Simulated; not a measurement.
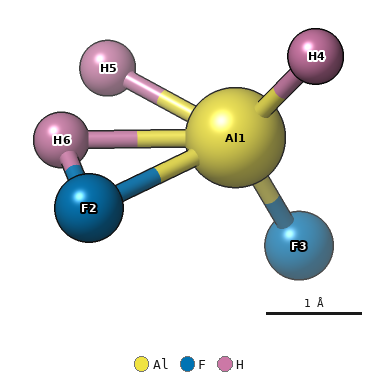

Fig. 1: The starting structure (ball-and-stick view, seen at a tilt; atoms are numbered from 1 in the order of the input). Sticks mark near contacts.

## Molecular dynamics of AlH$_{3}$F$_{2}$ (part 1 of 3)

AlH$_{3}$F$_{2}$, computed with RKS BHLYP-D4/def2-mTZVP.

It belongs to a series of runs on one base structure; here: dynamics from the highest image of the converged band. Figures and captions count atoms from 1; the log counts them from 0 in places.

Input file
```yaml
crystal:
  periodic: [false, false, false]
  atoms:
    - { symbol: Al, position_ang: [-0.018916, -0.314841, -0.071426] }
    - { symbol: F, position_ang: [0.070256, -0.049843, 1.778293] }
    - { symbol: F, position_ang: [1.435751, 0.093708, -0.700557] }
    - { symbol: H, position_ang: [-1.354945, 0.139244, -0.714814] }
    - { symbol: H, position_ang: [0.03192, -1.844772, 0.667874] }
    - { symbol: H, position_ang: [0.084333, -1.106996, 1.576831] }
basis:
  gaussian: { orbitals: def2-mTZVP }
hamiltonian:
  xc: { name: BHLYP }
  dispersion: d4
md:
  timestep: 0.5
  n_steps: 200
  ensemble: nve
  temperature: 300.0
  initial_velocities: maxwell_boltzmann
  seed: 5433
```

Launch command:
```bash
dft run input.yaml --threads 1 --pin off --max-ram 2048MiB --backend cpu --events-out ev --progress --plain --runs-dir out
```

Log
```
Engine: dft, aarch64-unknown-linux-gnu
Functional definition: BHLYP
  parameter a = 0.5
  exchange = (1 - a)*b88_x + a*exact_x
  correlation = lyp_c
651 factors; integrals over basis functions are off by at most 5.4e-4 eV
mean field evaluation 1: about -12078.6977 eV, gradient 4.4e1 eV
mean field evaluation 2: about -12077.4033 eV, gradient 5.6e1 eV
mean field evaluation 4: about -12081.4371 eV, gradient 8.9e-1 eV
mean field evaluation 8: about -12081.5058 eV, gradient 3.1e-3 eV
mean field -12081.50583435 eV, -443.9871502737 hartree, gradient 4.3e-5 eV, S^2 0.000000; 0 other end points of the search recorded, 0 dependent functions left out
the calculation of the forces begins
reference -12081.50597893 eV, -443.9871555868 hartree; 17, 17 occupied and 52, 52 virtual orbitals, 651 factors
md step     0: t =     0.00 fs  T =   300.0 K  F+E_penalty+E_count = -12081.58176167 eV  E_kin = 0.155112 eV  conserved = -12081.42664967 eV  (24 SCF iters)
these checks for a lower state are left out or cut short: starts, cluster_reference, orbital_swaps, neighbouring_geometries, increment
651 factors; integrals over basis functions are off by at most 5.3e-4 eV
mean field evaluation 16: about -12081.5019 eV, gradient 6.0e-1 eV
mean field -12081.50262057 eV, -443.9870321694 hartree, gradient 2.0e-5 eV, S^2 0.000000; 0 other end points of the search recorded, 0 dependent functions left out
the calculation of the forces begins
reference -12081.50276520 eV, -443.9870374842 hartree; 17, 17 occupied and 52, 52 virtual orbitals, 651 factors
md step     1: t =     0.50 fs  T =   293.9 K  F+E_penalty+E_count = -12081.57857071 eV  E_kin = 0.151957 eV  conserved = -12081.42661410 eV  (23 SCF iters)
[... from here on the SCF iterations and repeated set-up lines of each step are left out, up to the last step ...]
md step     2: t =     1.00 fs  T =   278.3 K  F+E_penalty+E_count = -12081.57043748 eV  E_kin = 0.143889 eV  conserved = -12081.42654846 eV  (23 SCF iters)
md step     3: t =     1.50 fs  T =   255.1 K  F+E_penalty+E_count = -12081.55834890 eV  E_kin = 0.131887 eV  conserved = -12081.42646240 eV  (23 SCF iters)
md step     4: t =     2.00 fs  T =   226.8 K  F+E_penalty+E_count = -12081.54362978 eV  E_kin = 0.117264 eV  conserved = -12081.42636612 eV  (23 SCF iters)
md step     5: t =     2.50 fs  T =   196.3 K  F+E_penalty+E_count = -12081.52777774 eV  E_kin = 0.101508 eV  conserved = -12081.42626998 eV  (23 SCF iters)
md step     6: t =     3.00 fs  T =   166.6 K  F+E_penalty+E_count = -12081.51229843 eV  E_kin = 0.086115 eV  conserved = -12081.42618336 eV  (23 SCF iters)
md step     7: t =     3.50 fs  T =   140.1 K  F+E_penalty+E_count = -12081.49855731 eV  E_kin = 0.072444 eV  conserved = -12081.42611341 eV  (24 SCF iters)
md step     8: t =     4.00 fs  T =   119.1 K  F+E_penalty+E_count = -12081.48766247 eV  E_kin = 0.061598 eV  conserved = -12081.42606491 eV  (24 SCF iters)
md step     9: t =     4.50 fs  T =   105.1 K  F+E_penalty+E_count = -12081.48038574 eV  E_kin = 0.054346 eV  conserved = -12081.42603998 eV  (24 SCF iters)
md step    10: t =     5.00 fs  T =    98.8 K  F+E_penalty+E_count = -12081.47712646 eV  E_kin = 0.051088 eV  conserved = -12081.42603828 eV  (24 SCF iters)
md step    11: t =     5.50 fs  T =   100.3 K  F+E_penalty+E_count = -12081.47791504 eV  E_kin = 0.051858 eV  conserved = -12081.42605754 eV  (24 SCF iters)
md step    12: t =     6.00 fs  T =   109.0 K  F+E_penalty+E_count = -12081.48244828 eV  E_kin = 0.056354 eV  conserved = -12081.42609436 eV  (24 SCF iters)
md step    13: t =     6.50 fs  T =   123.8 K  F+E_penalty+E_count = -12081.49014444 eV  E_kin = 0.063999 eV  conserved = -12081.42614499 eV  (24 SCF iters)
md step    14: t =     7.00 fs  T =   143.1 K  F+E_penalty+E_count = -12081.50020605 eV  E_kin = 0.074000 eV  conserved = -12081.42620595 eV  (24 SCF iters)
md step    15: t =     7.50 fs  T =   165.2 K  F+E_penalty+E_count = -12081.51168069 eV  E_kin = 0.085407 eV  conserved = -12081.42627406 eV  (24 SCF iters)
md step    16: t =     8.00 fs  T =   187.9 K  F+E_penalty+E_count = -12081.52351746 eV  E_kin = 0.097171 eV  conserved = -12081.42634694 eV  (24 SCF iters)
md step    17: t =     8.50 fs  T =   209.3 K  F+E_penalty+E_count = -12081.53461954 eV  E_kin = 0.108199 eV  conserved = -12081.42642101 eV  (24 SCF iters)
md step    18: t =     9.00 fs  T =   227.1 K  F+E_penalty+E_count = -12081.54390885 eV  E_kin = 0.117418 eV  conserved = -12081.42649089 eV  (24 SCF iters)
md step    19: t =     9.50 fs  T =   239.6 K  F+E_penalty+E_count = -12081.55041831 eV  E_kin = 0.123871 eV  conserved = -12081.42654777 eV  (24 SCF iters)
md step    20: t =    10.00 fs  T =   245.3 K  F+E_penalty+E_count = -12081.55343200 eV  E_kin = 0.126853 eV  conserved = -12081.42657884 eV  (31 SCF iters)
md step    21: t =    10.50 fs  T =   243.9 K  F+E_penalty+E_count = -12081.55267801 eV  E_kin = 0.126109 eV  conserved = -12081.42656893 eV  (30 SCF iters)
md step    22: t =    11.00 fs  T =   236.0 K  F+E_penalty+E_count = -12081.54854164 eV  E_kin = 0.122035 eV  conserved = -12081.42650667 eV  (31 SCF iters)
md step    23: t =    11.50 fs  T =   224.0 K  F+E_penalty+E_count = -12081.54220523 eV  E_kin = 0.115811 eV  conserved = -12081.42639414 eV  (31 SCF iters)
md step    24: t =    12.00 fs  T =   211.4 K  F+E_penalty+E_count = -12081.53557170 eV  E_kin = 0.109315 eV  conserved = -12081.42625666 eV  (24 SCF iters)
md step    25: t =    12.50 fs  T =   202.5 K  F+E_penalty+E_count = -12081.53085130 eV  E_kin = 0.104711 eV  conserved = -12081.42614004 eV  (24 SCF iters)
md step    26: t =    13.00 fs  T =   200.7 K  F+E_penalty+E_count = -12081.52985904 eV  E_kin = 0.103766 eV  conserved = -12081.42609270 eV  (24 SCF iters)
md step    27: t =    13.50 fs  T =   207.3 K  F+E_penalty+E_count = -12081.53330533 eV  E_kin = 0.107168 eV  conserved = -12081.42613713 eV  (24 SCF iters)
md step    28: t =    14.00 fs  T =   220.9 K  F+E_penalty+E_count = -12081.54048711 eV  E_kin = 0.114234 eV  conserved = -12081.42625338 eV  (24 SCF iters)
md step    29: t =    14.50 fs  T =   238.3 K  F+E_penalty+E_count = -12081.54960839 eV  E_kin = 0.123219 eV  conserved = -12081.42638939 eV  (24 SCF iters)
md step    30: t =    15.00 fs  T =   255.5 K  F+E_penalty+E_count = -12081.55857510 eV  E_kin = 0.132085 eV  conserved = -12081.42649010 eV  (23 SCF iters)
md step    31: t =    15.50 fs  T =   269.4 K  F+E_penalty+E_count = -12081.56583500 eV  E_kin = 0.139311 eV  conserved = -12081.42652350 eV  (23 SCF iters)
md step    32: t =    16.00 fs  T =   279.3 K  F+E_penalty+E_count = -12081.57087662 eV  E_kin = 0.144388 eV  conserved = -12081.42648828 eV  (23 SCF iters)
md step    33: t =    16.50 fs  T =   286.0 K  F+E_penalty+E_count = -12081.57426264 eV  E_kin = 0.147858 eV  conserved = -12081.42640506 eV  (23 SCF iters)
md step    34: t =    17.00 fs  T =   292.1 K  F+E_penalty+E_count = -12081.57731255 eV  E_kin = 0.151008 eV  conserved = -12081.42630405 eV  (24 SCF iters)
md step    35: t =    17.50 fs  T =   300.6 K  F+E_penalty+E_count = -12081.58162652 eV  E_kin = 0.155411 eV  conserved = -12081.42621523 eV  (24 SCF iters)
md step    36: t =    18.00 fs  T =   314.2 K  F+E_penalty+E_count = -12081.58860006 eV  E_kin = 0.162435 eV  conserved = -12081.42616508 eV  (24 SCF iters)
md step    37: t =    18.50 fs  T =   334.2 K  F+E_penalty+E_count = -12081.59899613 eV  E_kin = 0.172820 eV  conserved = -12081.42617563 eV  (24 SCF iters)
md step    38: t =    19.00 fs  T =   360.4 K  F+E_penalty+E_count = -12081.61260129 eV  E_kin = 0.186339 eV  conserved = -12081.42626227 eV  (25 SCF iters)
md step    39: t =    19.50 fs  T =   389.9 K  F+E_penalty+E_count = -12081.62801366 eV  E_kin = 0.201588 eV  conserved = -12081.42642541 eV  (31 SCF iters)
md step    40: t =    20.00 fs  T =   417.9 K  F+E_penalty+E_count = -12081.64269298 eV  E_kin = 0.216057 eV  conserved = -12081.42663592 eV  (30 SCF iters)
md step    41: t =    20.50 fs  T =   438.4 K  F+E_penalty+E_count = -12081.65348743 eV  E_kin = 0.226667 eV  conserved = -12081.42682009 eV  (30 SCF iters)
md step    42: t =    21.00 fs  T =   446.7 K  F+E_penalty+E_count = -12081.65781793 eV  E_kin = 0.230951 eV  conserved = -12081.42686678 eV  (30 SCF iters)
md step    43: t =    21.50 fs  T =   442.2 K  F+E_penalty+E_count = -12081.65534460 eV  E_kin = 0.228660 eV  conserved = -12081.42668426 eV  (30 SCF iters)
md step    44: t =    22.00 fs  T =   431.1 K  F+E_penalty+E_count = -12081.64921794 eV  E_kin = 0.222918 eV  conserved = -12081.42630013 eV  (30 SCF iters)
md step    45: t =    22.50 fs  T =   424.7 K  F+E_penalty+E_count = -12081.64547935 eV  E_kin = 0.219563 eV  conserved = -12081.42591637 eV  (31 SCF iters)
md step    46: t =    23.00 fs  T =   433.6 K  F+E_penalty+E_count = -12081.64996294 eV  E_kin = 0.224164 eV  conserved = -12081.42579896 eV  (24 SCF iters)
md step    47: t =    23.50 fs  T =   461.0 K  F+E_penalty+E_count = -12081.66441218 eV  E_kin = 0.238366 eV  conserved = -12081.42604668 eV  (24 SCF iters)
md step    48: t =    24.00 fs  T =   500.2 K  F+E_penalty+E_count = -12081.68510174 eV  E_kin = 0.258617 eV  conserved = -12081.42648481 eV  (30 SCF iters, 3 dispersion substeps)
md step    49: t =    24.50 fs  T =   538.8 K  F+E_penalty+E_count = -12081.70540237 eV  E_kin = 0.278577 eV  conserved = -12081.42682494 eV  (31 SCF iters, 3 dispersion substeps)
md step    50: t =    25.00 fs  T =   567.0 K  F+E_penalty+E_count = -12081.72006645 eV  E_kin = 0.293172 eV  conserved = -12081.42689475 eV  (31 SCF iters, 3 dispersion substeps)
md step    51: t =    25.50 fs  T =   582.5 K  F+E_penalty+E_count = -12081.72791191 eV  E_kin = 0.301198 eV  conserved = -12081.42671396 eV  (31 SCF iters, 3 dispersion substeps)
md step    52: t =    26.00 fs  T =   590.4 K  F+E_penalty+E_count = -12081.73165919 eV  E_kin = 0.305241 eV  conserved = -12081.42641829 eV  (31 SCF iters, 3 dispersion substeps)
md step    53: t =    26.50 fs  T =   599.1 K  F+E_penalty+E_count = -12081.73591363 eV  E_kin = 0.309756 eV  conserved = -12081.42615800 eV  (24 SCF iters, 3 dispersion substeps)
md step    54: t =    27.00 fs  T =   616.5 K  F+E_penalty+E_count = -12081.74480666 eV  E_kin = 0.318764 eV  conserved = -12081.42604298 eV  (24 SCF iters, 3 dispersion substeps)
md step    55: t =    27.50 fs  T =   646.1 K  F+E_penalty+E_count = -12081.76021029 eV  E_kin = 0.334082 eV  conserved = -12081.42612817 eV  (24 SCF iters, 3 dispersion substeps)
md step    56: t =    28.00 fs  T =   685.5 K  F+E_penalty+E_count = -12081.78083419 eV  E_kin = 0.354425 eV  conserved = -12081.42640964 eV  (26 SCF iters, 3 dispersion substeps)
md step    57: t =    28.50 fs  T =   726.3 K  F+E_penalty+E_count = -12081.80231648 eV  E_kin = 0.375504 eV  conserved = -12081.42681274 eV  (31 SCF iters, 3 dispersion substeps)
md step    58: t =    29.00 fs  T =   756.8 K  F+E_penalty+E_count = -12081.81847755 eV  E_kin = 0.391297 eV  conserved = -12081.42718091 eV  (31 SCF iters, 3 dispersion substeps)
md step    59: t =    29.50 fs  T =   766.9 K  F+E_penalty+E_count = -12081.82383025 eV  E_kin = 0.396528 eV  conserved = -12081.42730258 eV  (31 SCF iters, 3 dispersion substeps)
md step    60: t =    30.00 fs  T =   753.9 K  F+E_penalty+E_count = -12081.81680558 eV  E_kin = 0.389782 eV  conserved = -12081.42702348 eV  (30 SCF iters, 3 dispersion substeps)
md step    61: t =    30.50 fs  T =   726.2 K  F+E_penalty+E_count = -12081.80190930 eV  E_kin = 0.375488 eV  conserved = -12081.42642148 eV  (31 SCF iters, 3 dispersion substeps)
md step    62: t =    31.00 fs  T =   701.0 K  F+E_penalty+E_count = -12081.78832034 eV  E_kin = 0.362458 eV  conserved = -12081.42586274 eV  (31 SCF iters, 3 dispersion substeps)
md step    63: t =    31.50 fs  T =   693.7 K  F+E_penalty+E_count = -12081.78439486 eV  E_kin = 0.358648 eV  conserved = -12081.42574648 eV  (31 SCF iters, 3 dispersion substeps)
md step    64: t =    32.00 fs  T =   707.4 K  F+E_penalty+E_count = -12081.79188589 eV  E_kin = 0.365762 eV  conserved = -12081.42612413 eV  (31 SCF iters, 3 dispersion substeps)
md step    65: t =    32.50 fs  T =   732.2 K  F+E_penalty+E_count = -12081.80521424 eV  E_kin = 0.378557 eV  conserved = -12081.42665692 eV  (30 SCF iters, 3 dispersion substeps)
md step    66: t =    33.00 fs  T =   753.1 K  F+E_penalty+E_count = -12081.81636621 eV  E_kin = 0.389400 eV  conserved = -12081.42696602 eV  (31 SCF iters, 3 dispersion substeps)
md step    67: t =    33.50 fs  T =   761.3 K  F+E_penalty+E_count = -12081.82054165 eV  E_kin = 0.393615 eV  conserved = -12081.42692656 eV  (31 SCF iters, 3 dispersion substeps)
md step    68: t =    34.00 fs  T =   757.3 K  F+E_penalty+E_count = -12081.81821967 eV  E_kin = 0.391564 eV  conserved = -12081.42665539 eV  (31 SCF iters, 3 dispersion substeps)
md step    69: t =    34.50 fs  T =   748.9 K  F+E_penalty+E_count = -12081.81355493 eV  E_kin = 0.387209 eV  conserved = -12081.42634600 eV  (31 SCF iters, 3 dispersion substeps)
md step    70: t =    35.00 fs  T =   745.1 K  F+E_penalty+E_count = -12081.81141280 eV  E_kin = 0.385262 eV  conserved = -12081.42615080 eV  (24 SCF iters, 3 dispersion substeps)
md step    71: t =    35.50 fs  T =   751.9 K  F+E_penalty+E_count = -12081.81489886 eV  E_kin = 0.388750 eV  conserved = -12081.42614910 eV  (24 SCF iters, 3 dispersion substeps)
md step    72: t =    36.00 fs  T =   769.1 K  F+E_penalty+E_count = -12081.82401663 eV  E_kin = 0.397663 eV  conserved = -12081.42635338 eV  (24 SCF iters, 3 dispersion substeps)
md step    73: t =    36.50 fs  T =   790.6 K  F+E_penalty+E_count = -12081.83545840 eV  E_kin = 0.408749 eV  conserved = -12081.42670987 eV  (31 SCF iters, 3 dispersion substeps)
md step    74: t =    37.00 fs  T =   805.4 K  F+E_penalty+E_count = -12081.84353178 eV  E_kin = 0.416444 eV  conserved = -12081.42708751 eV  (25 SCF iters, 3 dispersion substeps)
md step    75: t =    37.50 fs  T =   802.7 K  F+E_penalty+E_count = -12081.84232984 eV  E_kin = 0.415045 eV  conserved = -12081.42728468 eV  (31 SCF iters, 3 dispersion substeps)
md step    76: t =    38.00 fs  T =   777.1 K  F+E_penalty+E_count = -12081.82889671 eV  E_kin = 0.401785 eV  conserved = -12081.42711187 eV  (31 SCF iters, 3 dispersion substeps)
md step    77: t =    38.50 fs  T =   733.9 K  F+E_penalty+E_count = -12081.80600153 eV  E_kin = 0.379437 eV  conserved = -12081.42656484 eV  (31 SCF iters, 3 dispersion substeps)
md step    78: t =    39.00 fs  T =   688.6 K  F+E_penalty+E_count = -12081.78196751 eV  E_kin = 0.356019 eV  conserved = -12081.42594841 eV  (31 SCF iters, 3 dispersion substeps)
md step    79: t =    39.50 fs  T =   658.2 K  F+E_penalty+E_count = -12081.76600877 eV  E_kin = 0.340302 eV  conserved = -12081.42570671 eV  (31 SCF iters, 3 dispersion substeps)
md step    80: t =    40.00 fs  T =   649.4 K  F+E_penalty+E_count = -12081.76175352 eV  E_kin = 0.335745 eV  conserved = -12081.42600884 eV  (30 SCF iters, 3 dispersion substeps)
md step    81: t =    40.50 fs  T =   654.2 K  F+E_penalty+E_count = -12081.76481541 eV  E_kin = 0.338245 eV  conserved = -12081.42657010 eV  (31 SCF iters, 3 dispersion substeps)
md step    82: t =    41.00 fs  T =   657.4 K  F+E_penalty+E_count = -12081.76687472 eV  E_kin = 0.339922 eV  conserved = -12081.42695303 eV  (31 SCF iters, 3 dispersion substeps)
md step    83: t =    41.50 fs  T =   648.2 K  F+E_penalty+E_count = -12081.76210834 eV  E_kin = 0.335160 eV  conserved = -12081.42694858 eV  (31 SCF iters, 3 dispersion substeps)
md step    84: t =    42.00 fs  T =   626.3 K  F+E_penalty+E_count = -12081.75048160 eV  E_kin = 0.323837 eV  conserved = -12081.42664439 eV  (31 SCF iters, 3 dispersion substeps)
md step    85: t =    42.50 fs  T =   600.3 K  F+E_penalty+E_count = -12081.73663482 eV  E_kin = 0.310375 eV  conserved = -12081.42625972 eV  (31 SCF iters, 3 dispersion substeps)
md step    86: t =    43.00 fs  T =   581.4 K  F+E_penalty+E_count = -12081.72658812 eV  E_kin = 0.300598 eV  conserved = -12081.42599013 eV  (24 SCF iters, 3 dispersion substeps)
md step    87: t =    43.50 fs  T =   577.7 K  F+E_penalty+E_count = -12081.72463411 eV  E_kin = 0.298686 eV  conserved = -12081.42594813 eV  (24 SCF iters, 3 dispersion substeps)
md step    88: t =    44.00 fs  T =   590.5 K  F+E_penalty+E_count = -12081.73147093 eV  E_kin = 0.305309 eV  conserved = -12081.42616242 eV  (24 SCF iters, 3 dispersion substeps)
md step    89: t =    44.50 fs  T =   613.4 K  F+E_penalty+E_count = -12081.74371697 eV  E_kin = 0.317135 eV  conserved = -12081.42658188 eV  (31 SCF iters, 3 dispersion substeps)
md step    90: t =    45.00 fs  T =   633.8 K  F+E_penalty+E_count = -12081.75478259 eV  E_kin = 0.327715 eV  conserved = -12081.42706741 eV  (31 SCF iters, 3 dispersion substeps)
md step    91: t =    45.50 fs  T =   637.8 K  F+E_penalty+E_count = -12081.75717040 eV  E_kin = 0.329774 eV  conserved = -12081.42739611 eV  (25 SCF iters, 3 dispersion substeps)
md step    92: t =    46.00 fs  T =   616.3 K  F+E_penalty+E_count = -12081.74599883 eV  E_kin = 0.318662 eV  conserved = -12081.42733634 eV  (31 SCF iters, 3 dispersion substeps)
md step    93: t =    46.50 fs  T =   571.8 K  F+E_penalty+E_count = -12081.72244427 eV  E_kin = 0.295618 eV  conserved = -12081.42682647 eV  (31 SCF iters, 3 dispersion substeps)
md step    94: t =    47.00 fs  T =   518.9 K  F+E_penalty+E_count = -12081.69441599 eV  E_kin = 0.268278 eV  conserved = -12081.42613755 eV  (31 SCF iters, 3 dispersion substeps)
md step    95: t =    47.50 fs  T =   476.9 K  F+E_penalty+E_count = -12081.67232948 eV  E_kin = 0.246579 eV  conserved = -12081.42575062 eV  (23 SCF iters, 3 dispersion substeps)
md step    96: t =    48.00 fs  T =   456.7 K  F+E_penalty+E_count = -12081.66203408 eV  E_kin = 0.236109 eV  conserved = -12081.42592545 eV  (24 SCF iters, 3 dispersion substeps)
md step    97: t =    48.50 fs  T =   453.8 K  F+E_penalty+E_count = -12081.66105825 eV  E_kin = 0.234620 eV  conserved = -12081.42643801 eV  (24 SCF iters, 3 dispersion substeps)
md step    98: t =    49.00 fs  T =   454.4 K  F+E_penalty+E_count = -12081.66179649 eV  E_kin = 0.234955 eV  conserved = -12081.42684137 eV  (31 SCF iters, 3 dispersion substeps)
md step    99: t =    49.50 fs  T =   447.1 K  F+E_penalty+E_count = -12081.65805533 eV  E_kin = 0.231169 eV  conserved = -12081.42688595 eV  (31 SCF iters, 3 dispersion substeps)
md step   100: t =    50.00 fs  T =   430.0 K  F+E_penalty+E_count = -12081.64894923 eV  E_kin = 0.222317 eV  conserved = -12081.42663234 eV  (31 SCF iters, 3 dispersion substeps)
md step   101: t =    50.50 fs  T =   409.9 K  F+E_penalty+E_count = -12081.63823373 eV  E_kin = 0.211944 eV  conserved = -12081.42628938 eV  (24 SCF iters, 3 dispersion substeps)
md step   102: t =    51.00 fs  T =   396.8 K  F+E_penalty+E_count = -12081.63119911 eV  E_kin = 0.205153 eV  conserved = -12081.42604616 eV  (24 SCF iters, 3 dispersion substeps)
md step   103: t =    51.50 fs  T =   397.8 K  F+E_penalty+E_count = -12081.63166147 eV  E_kin = 0.205653 eV  conserved = -12081.42600843 eV  (24 SCF iters, 3 dispersion substeps)
md step   104: t =    52.00 fs  T =   413.9 K  F+E_penalty+E_count = -12081.64018503 eV  E_kin = 0.213984 eV  conserved = -12081.42620141 eV  (24 SCF iters, 3 dispersion substeps)
md step   105: t =    52.50 fs  T =   439.1 K  F+E_penalty+E_count = -12081.65363538 eV  E_kin = 0.227057 eV  conserved = -12081.42657850 eV  (24 SCF iters, 3 dispersion substeps)
md step   106: t =    53.00 fs  T =   462.2 K  F+E_penalty+E_count = -12081.66597816 eV  E_kin = 0.238965 eV  conserved = -12081.42701327 eV  (31 SCF iters, 3 dispersion substeps)
md step   107: t =    53.50 fs  T =   470.2 K  F+E_penalty+E_count = -12081.67039435 eV  E_kin = 0.243096 eV  conserved = -12081.42729838 eV  (31 SCF iters, 3 dispersion substeps)
```

Time and hardware: the BHLYP-D4/def2-mTZVP dynamics run behind this (6 atoms in its input) needed 6.5 min (wall time) on one thread of Arm Neoverse V1, with a peak memory of 0.11 GiB. The host was shared, and the program was a development build.
